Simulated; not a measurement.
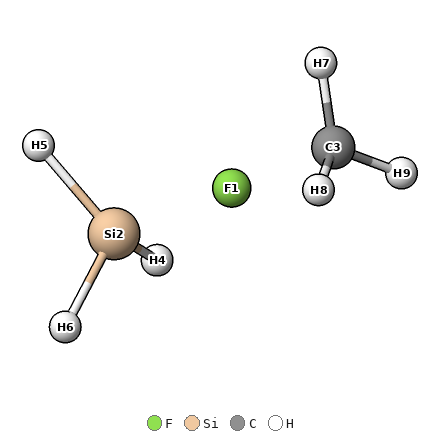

The system is the reacting system CH6FSi (fragments FH₃Si + CH₃ where the first distance is long, CH₃F + H₃Si where the second is long), spin multiplicity 2; the picture shows the reference structure. 
- The first coordinate is: distance F1–C3 (bond that forms); the second: distance F1–Si2 (bond that breaks).
- Relaxed at each point: all other coordinates.
- The scan uses a 10 × 10 grid.
- Points are written as (first, second).
- All energies are given in eV relative to the lowest grid point.
- Energies and slopes of some neighbouring points disagree (a jump in structure or state, or too coarse a mesh). In part of the range the unrestricted reference is strongly spin-contaminated.
- Theory: UKS BHLYP-D4/def2-SVP.

Its coordinates:

```xyz
9

F    -0.0984    0.0493   -0.1559
Si    0.8750   -0.5183    1.4544
C    -0.9341    0.5519   -1.5515
H    -0.0998   -0.6255    2.5581
H     1.8954    0.5088    1.7434
H     1.5007   -1.8245    1.1680
H    -0.6327    1.5884   -1.6373
H    -0.5391   -0.1156   -2.3071
H    -1.9668    0.3853   -1.2718
```

Range: distance F1–C3 (bond that forms) from 1.224 to 3.024 Å; distance F1–Si2 (bond that breaks) from 1.539 to 3.339 Å.

Q: Predict the map.

A: The lowest grid point is at (3.024 Å, 1.654 Å). It lies in a valley that leaves the map towards separated partners. Some other grid points that lie below all their computed neighbours, which need not make them true minima: (1.339 Å, 3.093 Å) (1.34 eV higher). The energy also falls towards the edge at (3.024 Å, 3.093 Å) (0.66 eV above the lowest), where a further well may lie outside the range. The highest grid point, (1.224 Å, 1.539 Å), lies 5.32 eV above the lowest.

```tsv
second ↓, first →	1.224	1.339	1.499	1.680	1.877	2.087	2.308	2.539	2.778	3.024
3.339	1.83	1.35	1.61	2.48	3.45	4.34	4.89	5.22	0.71	0.66
3.093	1.82	1.34	1.59	2.47	3.42	4.26	4.76	5.04	0.71	0.66
2.854	1.83	1.34	1.58	2.48	3.38	4.12	4.52	4.73	0.73	0.68
2.623	1.89	1.39	1.61	2.51	3.31	3.86	4.11	4.21	0.77	0.75
2.402	2.03	1.50	1.69	2.56	3.15	3.40	3.43	3.40	3.19	3.13
2.192	2.28	1.71	1.84	2.61	2.79	2.68	2.51	2.42	2.29	2.17
1.995	2.69	2.06	2.10	2.57	2.21	1.80	1.54	1.41	1.37	1.20
1.814	3.29	2.60	2.53	2.40	1.59	1.01	0.69	0.55	0.49	0.48
1.654	4.22	3.44	3.62	2.35	1.27	0.61	0.25	0.08	0.02	0.00
1.539	5.32	4.49	4.28	2.66	1.45	0.74	0.36	0.18	0.11	0.09
```

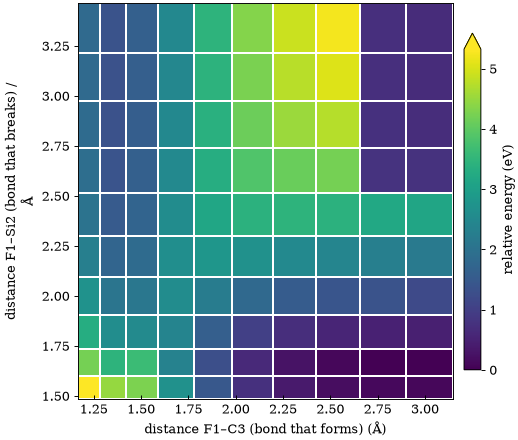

Drawn: one coloured cell a grid point, one colour for all values above the top of the scale.

Each point was launched as `dft run input.yaml --threads 1 --pin off --max-ram 2560MiB --backend cpu --events-out ev --progress --plain --runs-dir out`. The whole map (100 points run) took 49 min on 1 thread of Arm Neoverse V1, with other jobs on the host.
